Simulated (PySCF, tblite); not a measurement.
# C5H10O3: Lewis adducts

Aim: compute the Lewis adducts of C5H10O3 (`COC(OC)C(C)=O`).

Programs: tblite 0.8.0 and PySCF 2.14.0, with routines of our own; each step states its level. All values are computed. Atoms count from 0.

## 1. The starting structure

18 atoms, charge 0, multiplicity 1; geometry from: start built from the parent or by distance geometry.

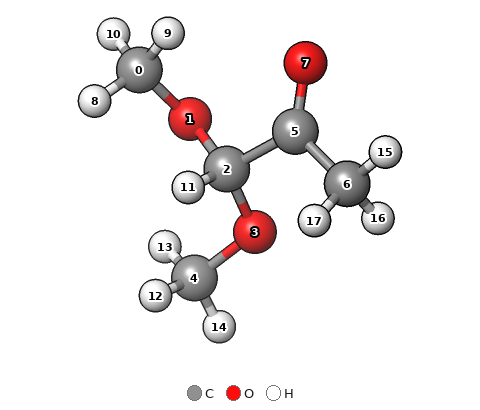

The starting geometry (carbon grey, oxygen red, hydrogen white).

## 2. Geometry optimisation with GFN2-xTB

Job settings and geometry (Å):

```
{"job": {"kind": "relax", "xc": "GFN2-xTB", "basis": "xTB"}, "charge": 0, "multiplicity": 1}
C     -0.593100     2.214000     0.877300
O     -1.108600     0.955000     0.465900
C     -0.045600     0.033100     0.140700
O     -0.548100    -1.289000     0.198900
C     -0.911800    -1.666600     1.556600
C      0.487600     0.241000    -1.303400
C      1.375400    -0.857100    -1.841400
O      0.315100     1.268800    -1.960300
H      0.020200     2.122000     1.778200
H     -0.049300     2.696000     0.087300
H     -1.473700     2.851300     1.115000
H      0.778900     0.138200     0.825000
H     -0.070000    -1.542200     2.241100
H     -1.749600    -1.068300     1.884600
H     -1.214400    -2.697800     1.544800
H      1.838600    -0.537000    -2.742300
H      0.773200    -1.745400    -2.027600
H      2.157800    -1.103300    -1.110300
```

Command:

```console
> OMP_NUM_THREADS=1 python redox_run.py task.json out
```

The driver reads the jobs from task.json and runs them one after another.

What it wrote:

```text
step      E/eV     max force
  0    -760.94831    2.337
  1    -761.06494    2.965
  2    -761.10788    0.926
  3    -761.12165    0.413
  4    -761.13143    0.271
  5    -761.14327    0.409
  6    -761.14902    0.256
  7    -761.15156    0.141
  8    -761.15318    0.147
  9    -761.15451    0.149
 10    -761.15560    0.095
 11    -761.15658    0.081
 12    -761.15743    0.086
 13    -761.15824    0.079
 14    -761.15914    0.078
 15    -761.16017    0.080
 16    -761.16117    0.083
 17    -761.16200    0.073
 18    -761.16268    0.063
 19    -761.16331    0.069
 20    -761.16393    0.063
 21    -761.16449    0.059
 22    -761.16494    0.047
 23    -761.16531    0.045
 24    -761.16562    0.065
 25    -761.16593    0.075
 26    -761.16627    0.065
 27    -761.16668    0.049
 28    -761.16714    0.070
 29    -761.16757    0.073
 30    -761.16793    0.054
 31    -761.16826    0.043
 32    -761.16859    0.040
 33    -761.16893    0.048
 34    -761.16926    0.048
 35    -761.16960    0.045
 36    -761.17001    0.051
 37    -761.17047    0.070
 38    -761.17091    0.070
 39    -761.17125    0.052
 40    -761.17154    0.038
 41    -761.17181    0.041
 42    -761.17209    0.047
 43    -761.17237    0.054
 44    -761.17271    0.055
 45    -761.17314    0.051
 46    -761.17369    0.065
 47    -761.17427    0.062
 48    -761.17481    0.053
 49    -761.17528    0.058
 50    -761.17568    0.073
 51    -761.17599    0.072
 52    -761.17622    0.054
 53    -761.17640    0.032
 54    -761.17653    0.029
 55    -761.17661    0.071
 56    -761.17673    0.032
 57    -761.17683    0.037
 58    -761.17693    0.045
 59    -761.17701    0.038
 60    -761.17709    0.022
 61    -761.17715    0.014
 62    -761.17720    0.021
 63    -761.17724    0.028
 64    -761.17728    0.026
 65    -761.17734    0.020
 66    -761.17741    0.022
 67    -761.17753    0.037
 68    -761.17774    0.067
 69    -761.17807    0.076
 70    -761.17852    0.113
 71    -761.17910    0.070
 72    -761.17976    0.197
 73    -761.18064    0.103
 74    -761.18161    0.110
 75    -761.18289    0.174
 76    -761.18368    0.214
 77    -761.18491    0.203
 78    -761.18732    0.228
 79    -761.18986    0.438
 80    -761.19292    0.278
 81    -761.19554    0.251
 82    -761.17654    1.097
 83    -761.19784    0.121
 84    -761.19913    0.165
 85    -761.19563    0.799
 86    -761.20211    0.102
 87    -761.20352    0.142
 88    -761.20167    0.641
 89    -761.20628    0.154
 90    -761.20744    0.153
 91    -761.20946    0.446
 92    -761.21185    0.116
 93    -761.21331    0.081
 94    -761.21652    0.170
 95    -761.21829    0.105
 96    -761.22045    0.164
 97    -761.22220    0.219
 98    -761.22219    0.424
 99    -761.22540    0.189
100    -761.22694    0.198
101    -761.22882    0.210
102    -761.23102    0.122
103    -761.23227    0.217
104    -761.23440    0.158
105    -761.23793    0.121
106    -761.23895    0.160
107    -761.24078    0.100
108    -761.24156    0.069
109    -761.24256    0.058
110    -761.24324    0.076
111    -761.24401    0.073
112    -761.24456    0.063
113    -761.24492    0.046
114    -761.24519    0.047
115    -761.24545    0.035
116    -761.24563    0.047
117    -761.24581    0.032
118    -761.24600    0.041
119    -761.24624    0.037
120    -761.24654    0.039
121    -761.24695    0.050
122    -761.24747    0.056
123    -761.24808    0.055
124    -761.24858    0.057
125    -761.24897    0.043
126    -761.24926    0.044
127    -761.24957    0.032
128    -761.24988    0.031
129    -761.25010    0.037
130    -761.25028    0.046
131    -761.25048    0.046
132    -761.25082    0.076
133    -761.25137    0.059
134    -761.25207    0.122
135    -761.25275    0.053
136    -761.25336    0.051
137    -761.25382    0.042
138    -761.25415    0.031
139    -761.25431    0.040
140    -761.25442    0.028
141    -761.25447    0.020
142    -761.25451    0.015
143    -761.25454    0.017
144    -761.25456    0.021
145    -761.25457    0.026
146    -761.25460    0.029
147    -761.25463    0.031
148    -761.25468    0.029
149    -761.25475    0.022
150    -761.25484    0.020
151    -761.25494    0.025
152    -761.25505    0.032
153    -761.25515    0.029
154    -761.25523    0.017
155    -761.25527    0.017
156    -761.25528    0.009
```

Hardware: 1 thread of Intel Xeon Platinum 8175M at 2.50GHz, shared host.

Along the way: (not every step is listed)

```tsv
step	energy from step 0 (eV)	largest force (eV/Å)
0	0.0000	2.3366
1	-0.1166	2.9648
2	-0.1596	0.9260
3	-0.1733	0.4134
4	-0.1831	0.2714
5	-0.1950	0.4087
6	-0.2007	0.2565
7	-0.2033	0.1412
8	-0.2049	0.1466
22	-0.2166	0.0474
36	-0.2217	0.0510
50	-0.2274	0.0734
64	-0.2290	0.0258
78	-0.2390	0.2281
92	-0.2635	0.1163
106	-0.2906	0.1602
120	-0.2982	0.0387
134	-0.3038	0.1222
148	-0.3064	0.0294
151	-0.3066	0.0252
152	-0.3067	0.0318
153	-0.3068	0.0289
154	-0.3069	0.0173
155	-0.3070	0.0166
156	-0.3070	0.0088
```

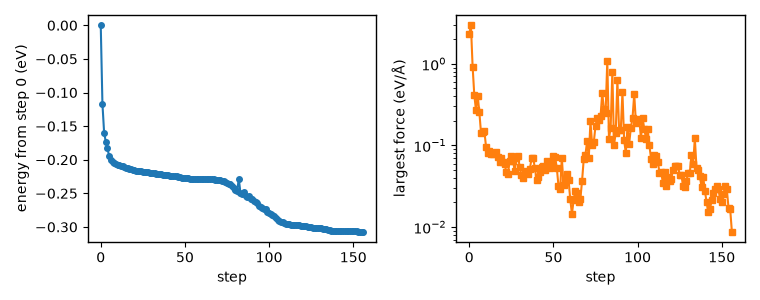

Energy and largest force along the relaxation.

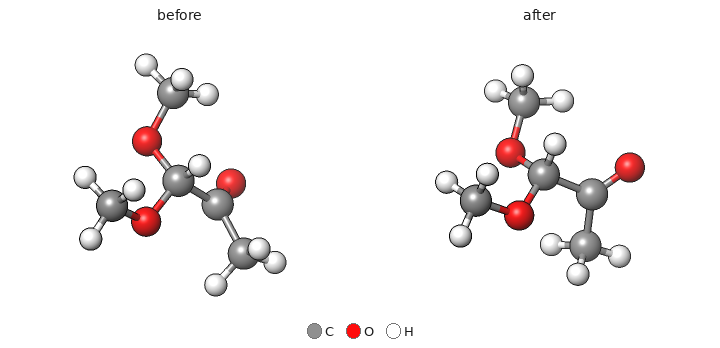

Before and after, at one scale.

Close pairs (by a distance rule), those that changed most:

```tsv
bond	before (Å)	after (Å)	change (Å)
O3–C4	1.455	1.415	-0.040
C2–H11	1.077	1.111	+0.034
C2–O3	1.416	1.384	-0.032
C5–O7	1.232	1.204	-0.028
C0–H10	1.113	1.088	-0.025
O1–C2	1.444	1.420	-0.024
C6–H15	1.062	1.086	+0.024
C0–H9	1.073	1.094	+0.021
```

The final coordinates are the input of the step that follows.

## 3. Infrared spectrum with GFN2-xTB

Job settings and geometry (Å):

```
{"job": {"kind": "ir", "xc": "GFN2-xTB", "basis": "xTB"}, "charge": 0, "multiplicity": 1}
C     -0.856269     2.059634     0.471486
O     -0.915787     0.677063     0.213384
C      0.315726    -0.005729     0.395655
O      0.079187    -1.360982     0.546354
C     -0.629462    -1.692255     1.725963
C      1.166681     0.234757    -0.865498
C      0.828969    -0.663775    -2.007407
O      1.960750     1.139220    -0.904429
H     -0.574105     2.253108     1.513352
H     -0.143227     2.563892    -0.188014
H     -1.858255     2.440108     0.285269
H      0.834988     0.417568     1.281407
H     -0.064347    -1.388761     2.615033
H     -1.611656    -1.213837     1.738792
H     -0.744499    -2.773501     1.713508
H      1.398040    -0.391525    -2.891745
H     -0.239990    -0.591600    -2.198197
H      1.035740    -1.690752    -1.714880
```

What it wrote:

```text
mode    cm-1     km/mol
  1      31.9      7.88
  2      86.3      5.59
  3     106.0      5.34
  4     137.2      2.06
  5     143.2      0.05
  6     173.8      1.14
  7     177.3      2.49
  8     241.9     16.56
  9     309.4      2.38
 10     331.7      1.21
 11     420.9      4.64
 12     526.7     18.35
 13     557.7      9.43
 14     592.0      9.48
 15     850.4     12.33
 16     960.9     99.28
 17     989.2      8.04
 18    1003.0      3.70
 19    1020.7     16.75
 20    1082.6    160.55
 21    1107.0     76.26
 22    1129.1      3.48
 23    1137.4      2.77
 24    1160.6     20.77
 25    1184.0     50.55
 26    1198.9     69.47
 27    1270.0     25.62
 28    1317.9     16.41
 29    1353.3     53.18
 30    1392.0      0.61
 31    1405.8      1.09
 32    1424.8     11.35
 33    1433.4     30.99
 34    1459.5      5.92
 35    1463.1      7.43
 36    1479.7      5.10
 37    1486.4      4.80
 38    1783.8    299.93
 39    2757.5     82.54
 40    2912.4     31.36
 41    2916.5     61.06
 42    2946.3     28.60
 43    2965.7     24.93
 44    3026.0      0.90
 45    3030.4     13.07
 46    3033.5     13.29
 47    3038.2      0.07
 48    3058.4     14.52
ZPE 380.497  H(298)-E 410.002  G(298)-E 288.563 kJ/mol  S 407.31 J/(mol K)
```

The strongest bands and the atoms that carry them (share of the mass-weighted mode):

```tsv
cm⁻¹	km/mol	atoms
961	99.3	C2 36 %, O1 15 %, H17 11 %, H10 10 %
1083	160.6	O1 45 %, C0 28 %, C2 11 %
1107	76.3	O3 32 %, C4 18 %, C2 11 %
1199	69.5	C5 51 %, H15 12 %
1353	53.2	H17 30 %, H16 29 %, C6 21 %, H15 19 %
1784	299.9	C5 62 %, O7 36 %
2758	82.5	H11 94 %
2916	61.1	H12 88 %
```

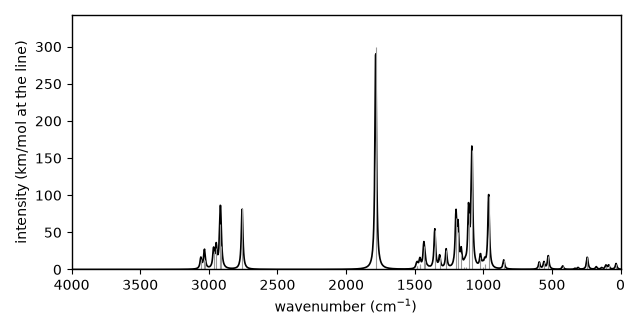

The infrared spectrum from these modes, unscaled. Lines are broadened to a width of 14 cm⁻¹ (Lorentzian).

## 4. Optimising the geometry at PBE0-D3(BJ)/ma-def2-SVP

The job, as its differences from that of step 3:

```diff
@@ -1,2 +1,2 @@
-{"job": {"kind": "ir", "xc": "GFN2-xTB", "basis": "xTB"}, "charge": 0, "multiplicity": 1}
+{"job": {"xc": "PBE0", "basis": "ma-def2-SVP", "d3": "d3bj", "grid": 1, "kind": "geom"}, "charge": 0, "multiplicity": 1}
 C     -0.856269     2.059634     0.471486
```

What it wrote:

```text
step   0  E = -421.43121679  max force = 0.011044
step   1  E = -421.43240824  max force = 0.004429
step   2  E = -421.43261628  max force = 0.004210
step   3  E = -421.43282501  max force = 0.000657
step   4  E = -421.43283170  max force = 0.000299
optimisation converged
```

Wall time 93 s (1 thread of Intel Xeon Platinum 8175M at 2.50GHz, shared host); peak memory 0.85 GiB.

Step by step:

```tsv
step	energy from step 0 (eV)	largest force component (eV/Å)
0	0.0000	0.5679
1	-0.0324	0.2277
2	-0.0381	0.2165
3	-0.0438	0.0338
4	-0.0439	0.0154
```

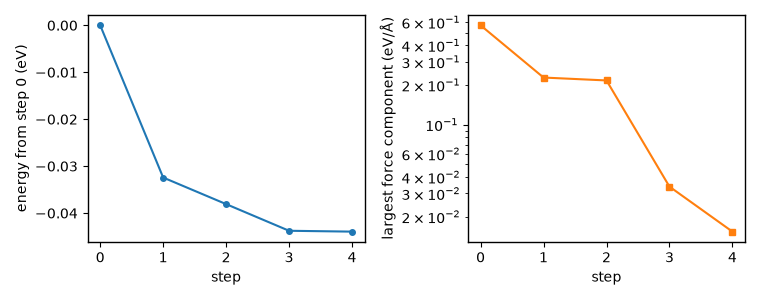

Energy and largest force along the relaxation.

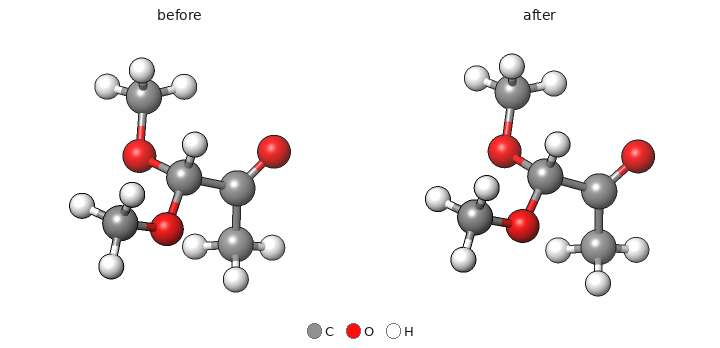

The geometry before (left) and after (right).

Close pairs (by a distance rule), those that changed most:

```tsv
bond	before (Å)	after (Å)	change (Å)
O1–C2	1.420	1.405	-0.015
C6–H17	1.088	1.100	+0.013
C6–H16	1.088	1.101	+0.012
C2–O3	1.384	1.372	-0.012
C6–H15	1.086	1.097	+0.010
C0–H10	1.088	1.098	+0.010
C4–H14	1.087	1.097	+0.010
C4–H12	1.096	1.106	+0.009
```

The end geometry stands in the next job.

```tsv
at the end point	value
point group (found at 0.08 Å tolerance)	C1
rotational constants (GHz, main isotopes)	2.418, 1.782, 1.233
dipole moment (D)	2.36
```

## 5. Single point (C5H10O3): wB97X-D3(BJ)/ma-def2-SVP

Geometry: PBE0-D3(BJ)/ma-def2-SVP.

Job settings and geometry (Å):

```
{"job": {"kind": "sp", "xc": "wB97X", "basis": "ma-def2-SVP", "d3": "d3bj", "grid": 2}, "charge": 0, "multiplicity": 1}
C     -0.710117     2.129404     0.444620
O     -0.858043     0.756809     0.182946
C      0.291495    -0.022454     0.396445
O     -0.071305    -1.334228     0.571483
C     -0.812727    -1.590051     1.739685
C      1.180522     0.101403    -0.846366
C      0.856820    -0.785770    -2.007388
O      2.043097     0.948917    -0.862589
H     -0.394312     2.306847     1.489290
H      0.026500     2.604188    -0.226236
H     -1.691791     2.593505     0.283369
H      0.850462     0.375340     1.272852
H     -0.255860    -1.270219     2.639832
H     -1.786402    -1.075788     1.717394
H     -0.974775    -2.674265     1.787374
H      1.463075    -0.503621    -2.876500
H     -0.216318    -0.714989    -2.241140
H      1.046187    -1.833840    -1.730424
```

What it wrote:

```text
coarse grid: 14888 points
cycle   1  E = -421.7442568453  dE =  1.341e+00  |g| = 1.025e+00  |ddm| = 4.636e+00
cycle   2  E = -421.6497723808  dE =  9.448e-02  |g| = 1.319e+00  |ddm| = 3.364e+00
cycle   3  E = -421.9587349489  dE = -3.090e-01  |g| = 1.192e-01  |ddm| = 2.063e+00
cycle   4  E = -421.9609444590  dE = -2.210e-03  |g| = 6.916e-02  |ddm| = 2.400e-01
cycle   5  E = -421.9618446754  dE = -9.002e-04  |g| = 1.063e-02  |ddm| = 1.158e-01
cycle   6  E = -421.9618816322  dE = -3.696e-05  |g| = 3.864e-03  |ddm| = 3.268e-02
cycle   7  E = -421.9618869605  dE = -5.328e-06  |g| = 1.276e-03  |ddm| = 1.276e-02
final grid: 143384 points
cycle   8  E = -422.0432221069  dE = -3.241e-05  |g| = 9.659e-03  |ddm| = 6.339e-02
cycle   9  E = -422.0432172983  dE =  4.809e-06  |g| = 1.131e-02  |ddm| = 2.111e-02
cycle  10  E = -422.0432393400  dE = -2.204e-05  |g| = 8.047e-04  |ddm| = 1.321e-02
cycle  11  E = -422.0432394456  dE = -1.055e-07  |g| = 3.373e-04  |ddm| = 1.296e-03
cycle  12  E = -422.0432394685  dE = -2.298e-08  |g| = 7.826e-05  |ddm| = 6.319e-04
cycle  13  E = -422.0432394700  dE = -1.499e-09  |g| = 1.391e-05  |ddm| = 1.258e-04
converged SCF energy = -422.0432394700
```

Run time: 17 s. Hardware: 1 thread of Intel Xeon Platinum 8175M at 2.50GHz, shared host; peak memory 0.96 GiB.

## 6. Geometry optimisation with GFN2-xTB

This step treats C5H11O3−, `COC(OC)[C@@H](C)[O-]`.

Job settings and geometry (Å):

```
{"job": {"kind": "relax", "xc": "GFN2-xTB", "basis": "xTB"}, "charge": -1, "multiplicity": 1}
C     -0.693900     2.123300     0.439300
O     -0.868800     0.765500     0.159900
C      0.308900    -0.030100     0.399600
O     -0.073800    -1.319600     0.550900
C     -0.816000    -1.593900     1.751000
C      1.169500     0.099700    -0.855100
C      0.857200    -0.779900    -2.018400
O      2.054500     0.957900    -0.857600
H     -0.385300     2.300000     1.488100
H      0.017100     2.601500    -0.220900
H     -1.698700     2.589500     0.276500
H      0.842000     0.368600     1.272700
H     -0.267000    -1.267900     2.656400
H     -1.779000    -1.077700     1.708500
H     -0.982200    -2.657300     1.787900
H      1.456700    -0.501700    -2.855500
H     -0.215100    -0.708800    -2.238100
H      1.042700    -1.845300    -1.733900
H      2.006800    -0.568800    -0.569200
```

What it wrote:

```text
step      E/eV     max force
  0    -776.95145   12.651
  1    -778.73653    5.022
  2    -779.27949    2.905
  3    -779.78111    0.987
  4    -779.84288    0.847
  5    -779.95435    0.653
  6    -779.98219    0.551
  7    -780.02024    0.430
  8    -780.03595    0.384
  9    -780.05882    0.255
 10    -780.07056    0.258
 11    -780.07947    0.263
 12    -780.08645    0.304
 13    -780.09299    0.271
 14    -780.09846    0.221
 15    -780.10371    0.218
 16    -780.10933    0.241
 17    -780.11619    0.232
 18    -780.12436    0.215
 19    -780.13312    0.219
 20    -780.14100    0.236
 21    -780.14695    0.190
 22    -780.15094    0.132
 23    -780.15388    0.112
 24    -780.15656    0.122
 25    -780.15926    0.126
 26    -780.16211    0.131
 27    -780.16529    0.132
 28    -780.16875    0.135
 29    -780.17203    0.153
 30    -780.17479    0.152
 31    -780.17744    0.130
 32    -780.18058    0.138
 33    -780.18417    0.138
 34    -780.18742    0.138
 35    -780.18998    0.121
 36    -780.19237    0.104
 37    -780.19515    0.165
 38    -780.19832    0.190
 39    -780.20143    0.146
 40    -780.20427    0.115
 41    -780.20697    0.139
 42    -780.20964    0.152
 43    -780.21221    0.183
 44    -780.21416    0.124
 45    -780.21645    0.137
 46    -780.21899    0.122
 47    -780.22146    0.098
 48    -780.22362    0.102
 49    -780.22567    0.133
 50    -780.22753    0.142
 51    -780.22923    0.115
 52    -780.23067    0.104
 53    -780.23206    0.115
 54    -780.23342    0.119
 55    -780.23466    0.078
 56    -780.23547    0.064
 57    -780.23613    0.055
 58    -780.23698    0.083
 59    -780.23793    0.083
 60    -780.23878    0.059
 61    -780.23935    0.051
 62    -780.23973    0.042
 63    -780.24010    0.044
 64    -780.24050    0.048
 65    -780.24087    0.052
 66    -780.24121    0.054
 67    -780.24161    0.054
 68    -780.24218    0.062
 69    -780.24296    0.066
 70    -780.24374    0.078
 71    -780.24435    0.078
 72    -780.24489    0.068
 73    -780.24554    0.064
 74    -780.24621    0.050
 75    -780.24668    0.045
 76    -780.24693    0.041
 77    -780.24711    0.030
 78    -780.24726    0.025
 79    -780.24735    0.017
 80    -780.24738    0.012
 81    -780.24740    0.010
```

Along the way: (not every step is listed)

```tsv
step	energy from step 0 (eV)	largest force (eV/Å)
0	0.0000	12.6509
1	-1.7851	5.0220
2	-2.3280	2.9047
3	-2.8297	0.9872
4	-2.8914	0.8466
5	-3.0029	0.6531
6	-3.0307	0.5512
7	-3.0688	0.4298
8	-3.0845	0.3838
14	-3.1470	0.2209
20	-3.1895	0.2358
26	-3.2107	0.1305
32	-3.2291	0.1377
38	-3.2469	0.1898
44	-3.2627	0.1238
50	-3.2761	0.1423
56	-3.2840	0.0645
62	-3.2883	0.0424
68	-3.2907	0.0618
74	-3.2948	0.0498
76	-3.2955	0.0414
77	-3.2957	0.0300
78	-3.2958	0.0251
79	-3.2959	0.0171
80	-3.2959	0.0116
81	-3.2959	0.0097
```

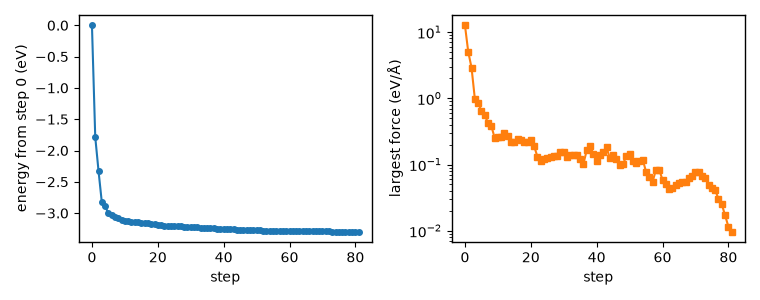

Energy and largest force along the relaxation.

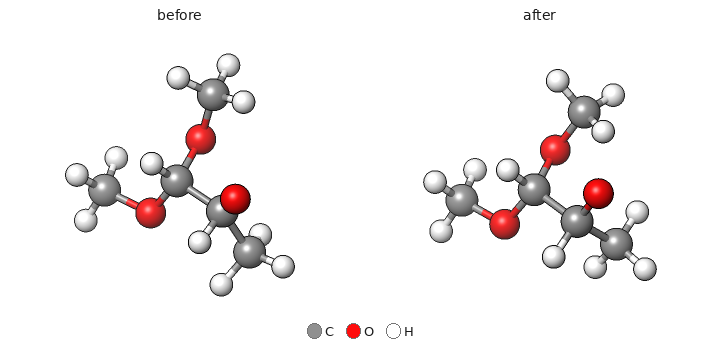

Before and after, at one scale.

Distances of close pairs at the start and the end, largest changes first:

```tsv
bond	before (Å)	after (Å)	change (Å)
C5–O7	1.233	1.316	+0.083
C5–C6	1.491	1.561	+0.069
C2–C5	1.527	1.582	+0.055
C2–O3	1.354	1.401	+0.048
O3–C4	1.437	1.403	-0.035
C5–H18	1.109	1.143	+0.034
C6–H17	1.118	1.089	-0.030
C0–H10	1.120	1.092	-0.028
```

The end geometry stands in the next job.

## 7. Vibrational analysis with GFN2-xTB

Job settings and geometry (Å):

```
{"job": {"kind": "ir", "xc": "GFN2-xTB", "basis": "xTB"}, "charge": -1, "multiplicity": 1}
C     -0.656760     1.960846     0.138175
O     -0.864624     0.571507     0.307025
C      0.362076    -0.121175     0.518345
O      0.060769    -1.473626     0.727060
C     -0.738323    -1.706472     1.855883
C      1.398236     0.024270    -0.668517
C      0.663020    -0.448344    -1.961776
O      1.940203     1.221983    -0.730683
H     -0.649454     2.465059     1.117484
H      0.311797     2.118428    -0.365496
H     -1.487233     2.343745    -0.457925
H      0.837007     0.299072     1.434241
H     -0.254167    -1.323937     2.767170
H     -1.719125    -1.229188     1.756536
H     -0.862089    -2.787972     1.938110
H      1.367431    -0.442798    -2.791877
H     -0.151156     0.236848    -2.188032
H      0.265606    -1.451943    -1.820684
H      2.152583    -0.801291    -0.432946
```

What it wrote:

```text
mode    cm-1     km/mol
  1      83.9      3.44
  2     104.4      6.05
  3     122.6      7.81
  4     170.2      1.12
  5     174.1      2.99
  6     211.6     15.03
  7     243.4     12.16
  8     268.9     23.12
  9     295.0      2.85
 10     367.1     14.26
 11     385.6      3.63
 12     468.7     11.07
 13     542.7      6.50
 14     635.4     39.82
 15     795.5     40.01
 16     900.2     30.11
 17     965.4     66.91
 18    1007.6     25.92
 19    1034.4     23.11
 20    1043.1     44.26
 21    1067.2    126.14
 22    1093.5     39.12
 23    1132.2      3.33
 24    1152.6     18.85
 25    1175.1     51.71
 26    1187.5    120.55
 27    1220.0    224.95
 28    1265.2      6.92
 29    1305.2     78.80
 30    1335.4     58.38
 31    1342.1      6.43
 32    1358.8     48.84
 33    1387.6      7.02
 34    1394.7     60.52
 35    1459.5     11.25
 36    1468.9      0.43
 37    1481.3      7.99
 38    1494.5      0.60
 39    1499.6      1.26
 40    1505.0      1.83
 41    2323.5    489.15
 42    2707.4    167.99
 43    2764.2    201.72
 44    2834.4    125.10
 45    2851.8    103.47
 46    2923.6     50.77
 47    2961.0     81.17
 48    2970.8     64.96
 49    2995.3     82.36
 50    3003.4     95.37
 51    3017.9     56.75
ZPE 403.735  H(298)-E 432.275  G(298)-E 313.957 kJ/mol  S 396.84 J/(mol K)
```

Which atoms move in the most intense modes:

```tsv
cm⁻¹	km/mol	atoms
1067	126.1	C2 26 %, O3 22 %, C4 12 %, O1 12 %
1188	120.5	H9 20 %, H10 18 %, C0 17 %, O1 14 %
1220	224.9	C5 39 %, O7 25 %
2324	489.1	H18 95 %
2707	168.0	H11 94 %
2764	201.7	H9 92 %
2834	125.1	H8 92 %
2852	103.5	H12 89 %
```

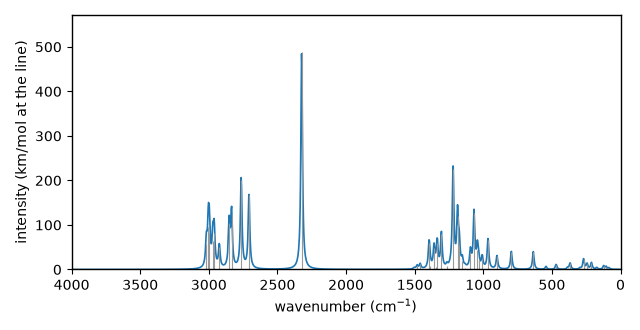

The infrared spectrum from these modes, unscaled. Lines are broadened to a width of 14 cm⁻¹ (Lorentzian).

(Part 1 of 2 ends here.)
